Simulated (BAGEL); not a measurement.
# PBE0/def2-SVPD (density fitting with qzvpp-jkfit) run of CH3BCl2 (BCl2Me)

What is the energy change on altering one bond length of CH3BCl2 (BCl2Me) at PBE0/def2-SVPD (density fitting with qzvpp-jkfit)? 

Program for the calculation: BAGEL 1.2.2.

16 further runs of the same task are left out: 16 set aside as unsound or not needed.

## (1) The structure to begin with

The species is CH3BCl2 (7 atoms), meant as a singlet with charge 0. SMILES: `CB(Cl)Cl`. The coordinates come from a GFN2-xTB relaxation.

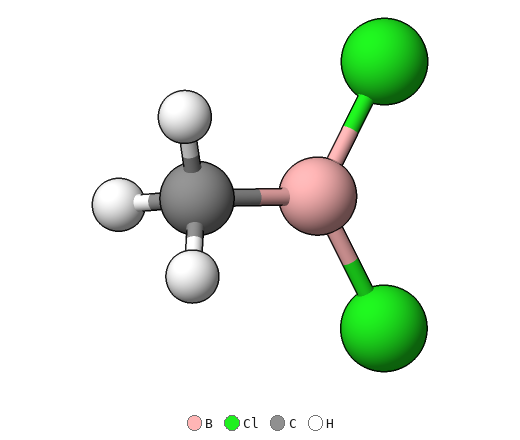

The structure, seen from a chosen angle (boron pink, chlorine green, carbon grey, hydrogen white).

## (2) The energy at PBE0/def2-SVPD (density fitting with qzvpp-jkfit)

Contents of job.json:

```json
{ "bagel": [

{
  "title": "molecule",
  "basis": "def2-svpd.json",
  "df_basis": "qzvpp-jkfit",
  "angstrom": true,
  "geometry": [
    { "atom": "B", "xyz": [    0.407670,    0.714760,    0.010450 ] },
    { "atom": "Cl", "xyz": [    2.127200,    0.742520,    0.021440 ] },
    { "atom": "Cl", "xyz": [   -0.425000,    2.216380,   -0.044730 ] },
    { "atom": "C", "xyz": [   -0.380800,   -0.655270,    0.017870 ] },
    { "atom": "H", "xyz": [   -0.469810,   -1.039470,   -0.998600 ] },
    { "atom": "H", "xyz": [   -1.392140,   -0.555210,    0.403330 ] },
    { "atom": "H", "xyz": [    0.132870,   -1.423710,    0.590240 ] }
  ]
},
{
  "title": "ks",
  "xc_func": "pbe0"
},
{
  "title": "print",
  "file": "orbitals.molden",
  "orbitals": true
}

]}
```

The basis set def2-SVPD is read from a file made from the Basis Set Exchange's data (not shown).

Started as:

```bash
$ BAGEL_NUM_THREADS=1 BAGEL job.json > job.out
```

Standard output:

```text
* using 1 threads per process

  ===============================================================
  ===============================================================

  *** Geometry ***

  { "atom" : "B", "xyz" : [      0.770385,      1.350701,      0.019748 ] },
  { "atom" : "Cl", "xyz" : [      4.019825,      1.403159,      0.040516 ] },
  { "atom" : "Cl", "xyz" : [     -0.803134,      4.188351,     -0.084527 ] },
  { "atom" : "C", "xyz" : [     -0.719608,     -1.238281,      0.033769 ] },
  { "atom" : "H", "xyz" : [     -0.887812,     -1.964314,     -1.887081 ] },
  { "atom" : "H", "xyz" : [     -2.630763,     -1.049195,      0.762183 ] },
  { "atom" : "H", "xyz" : [      0.251088,     -2.690422,      1.115392 ] },

  Number of auxiliary basis functions:      460

  Since a DF basis is specified, we compute 2- and 3-index integrals:
    o Being stored without compression. Storage requirement is 0.051 GB

  Number of basis functions:      118
  Number of electrons      :       48

    * METHOD: MOLECULE                             0.23

  *** Kohn-Sham DFT ***

    * Removing 13222 points whose weight is below 1.00e-10
    * Grid points: 91120

  === Nuclear Repulsion ===
   181.2649745021

       - DIIS with orbital gradients will be used.

  === KS iteration (pbe0 / def2-svpd.json) ===
      0       -949.66955492          0.09607133           0.49
      1       -909.10044660          0.17568266           0.51
      2       -953.39306894          0.08730754           0.53
      3       -942.85982020          0.18847972           0.54
      4       -949.35589758          0.18748351           0.49
      5       -948.89227318          0.19178762           0.49
      6       -948.50425063          0.19303159           0.47
      7       -939.85356123          0.20641929           0.53
      8       -952.01255483          0.09159687           0.48
      9       -939.43730115          0.20505838           0.47
     10       -940.34649544          0.20212567           0.49
     11       -939.17937583          0.20163555           0.47
     12       -940.49495184          0.19588566           0.47
     13       -940.59701712          0.20890938           0.49
     14       -949.25509087          0.09873611           0.48
     15       -955.08247799          0.15688244           0.48
     16       -969.50191471          0.10972046           0.48
     17       -967.93489538          0.12728528           0.47
     18       -968.09486404          0.12122531           0.47
     19       -964.51850636          0.14509836           0.47
     20       -924.26105434          0.13262129           0.48
     21       -964.83399851          0.13915731           0.48
     22       -978.84832922          0.06831153           0.48
     23       -984.27866532          0.02076425           0.51
     24       -984.40848722          0.01467779           0.49
     25       -984.53309308          0.00446105           0.48
     26       -984.54846231          0.00075892           0.48
     27       -984.54878090          0.00022259           0.48
     28       -984.54882390          0.00002739           0.48
     29       -984.54882451          0.00001180           0.48
     30       -984.54882464          0.00000184           0.48
     31       -984.54882464          0.00000103           0.48
     32       -984.54882464          0.00000022           0.49
     33       -984.54882464          0.00000005           0.48
     34       -984.54882464          0.00000003           0.48
     35       -984.54882464          0.00000000           0.48
    * SCF iteration converged.

    * Permanent dipole moment:
           (    0.253668,     0.441010,     0.011463) a.u.

    * METHOD: KS                                  17.93

    * METHOD: PRINT                                0.03

  ===============================================================
```

Run time: 19 s. Hardware: 1 thread of Arm Neoverse V2, shared host; peak memory 0.5 GiB.

## (3) The distorted shape

Contents of calc.json:

```json
{ "bagel": [

{
  "title": "molecule",
  "basis": "def2-svpd.json",
  "df_basis": "qzvpp-jkfit",
  "angstrom": "true",
  "geometry": [
    { "atom": "B", "xyz": [       0.330600,       0.830055,      -0.075427 ] },
    { "atom": "Cl", "xyz": [       2.050130,       0.857815,      -0.064437 ] },
    { "atom": "Cl", "xyz": [      -0.502070,       2.331675,      -0.130607 ] },
    { "atom": "C", "xyz": [      -0.457870,      -0.539975,      -0.068007 ] },
    { "atom": "H", "xyz": [      -0.546880,      -0.924175,      -1.084477 ] },
    { "atom": "H", "xyz": [      -1.469210,      -0.439915,       0.317453 ] },
    { "atom": "H", "xyz": [       0.132870,      -1.423710,       0.590240 ] }
  ]
},

{ "title": "ks", "xc_func": "pbe0" },

{ "title": "print", "file": "orbitals.molden", "orbitals": "true" }

]}
```

The basis set def2-SVPD is read from a file made from the Basis Set Exchange's data (not shown).

Started as:

```bash
$ BAGEL_NUM_THREADS=1 BAGEL calc.json > calc.out
```

Standard output:

```text
* using 1 threads per process

  ===============================================================
  ===============================================================

  *** Geometry ***

  { "atom" : "B", "xyz" : [      0.624743,      1.568577,     -0.142536 ] },
  { "atom" : "Cl", "xyz" : [      3.874184,      1.621035,     -0.121768 ] },
  { "atom" : "Cl", "xyz" : [     -0.948775,      4.406227,     -0.246811 ] },
  { "atom" : "C", "xyz" : [     -0.865249,     -1.020405,     -0.128515 ] },
  { "atom" : "H", "xyz" : [     -1.033453,     -1.746438,     -2.049365 ] },
  { "atom" : "H", "xyz" : [     -2.776405,     -0.831319,      0.599899 ] },
  { "atom" : "H", "xyz" : [      0.251088,     -2.690422,      1.115392 ] },

  Number of auxiliary basis functions:      460

  Since a DF basis is specified, we compute 2- and 3-index integrals:
    o Being stored without compression. Storage requirement is 0.051 GB

  Number of basis functions:      118
  Number of electrons      :       48

    * METHOD: MOLECULE                             0.23

  *** Kohn-Sham DFT ***

    * Removing 13014 points whose weight is below 1.00e-10
    * Grid points: 91328

  === Nuclear Repulsion ===
   180.6400289565

       - DIIS with orbital gradients will be used.

  === KS iteration (pbe0 / def2-svpd.json) ===
      0       -949.83992706          0.09456060           0.47
      1       -910.69903169          0.17068323           0.49
      2       -953.73547999          0.08703126           0.47
      3       -945.08212461          0.18615734           0.53
      4       -952.10761073          0.17958002           0.47
      5       -951.69431510          0.18549286           0.47
      6       -952.04068015          0.18623266           0.48
      7       -945.70920876          0.19770920           0.47
      8       -949.70312992          0.09842545           0.48
      9       -955.45307222          0.15165445           0.48
     10       -969.43498628          0.10920476           0.47
     11       -968.49032313          0.11795218           0.46
     12       -968.63952254          0.11624835           0.47
     13       -968.28925134          0.11857508           0.48
     14       -925.98025734          0.13288068           0.46
     15       -969.19034996          0.11784185           0.46
     16       -983.67770619          0.03493034           0.46
     17       -984.44068978          0.01208064           0.46
     18       -984.47819880          0.01023808           0.46
     19       -984.53432312          0.00208675           0.46
     20       -984.53812093          0.00041102           0.48
     21       -984.53824355          0.00015887           0.48
     22       -984.53825924          0.00002501           0.46
     23       -984.53825973          0.00000826           0.47
     24       -984.53825978          0.00000374           0.47
     25       -984.53825979          0.00000073           0.46
     26       -984.53825980          0.00000032           0.47
     27       -984.53825980          0.00000011           0.46
     28       -984.53825980          0.00000004           0.47
     29       -984.53825980          0.00000002           0.47
     30       -984.53825980          0.00000000           0.49
    * SCF iteration converged.

    * Permanent dipole moment:
           (    0.266192,     0.419466,     0.022460) a.u.

    * METHOD: KS                                  15.09

    * METHOD: PRINT                                0.03

  ===============================================================
```

Wall time 16 s (1 thread of Arm Neoverse V2, shared host); peak memory 0.5 GiB.

## (4) What came out

At PBE0/def2-SVPD (density fitting with qzvpp-jkfit):

| quantity | value |
| --- | --- |
| first shape: total energy | -984.54882 Eh |
| first shape: dipole moment | 1.29 D |
| first shape: HOMO energy | -9.05 eV |
| first shape: LUMO energy | -1.28 eV |
| first shape: HOMO–LUMO gap | 7.77 eV |
| distorted shape: total energy | -984.53826 Eh |
| distorted shape: dipole moment | 1.26 D |
| distorted shape: HOMO energy | -9.04 eV |
| distorted shape: LUMO energy | -1.31 eV |
| distorted shape: HOMO–LUMO gap | 7.72 eV |
| energy change with the C4–H7 bond stretched from 1.087 to 1.250 Å | 0.287 eV |

**Reading.** With the C4–H7 bond stretched from 1.087 to 1.250 Å the energy rises by 0.29 eV (27.7 kJ/mol). The first shape isn't relaxed at this level, so the change isn't measured from a minimum.
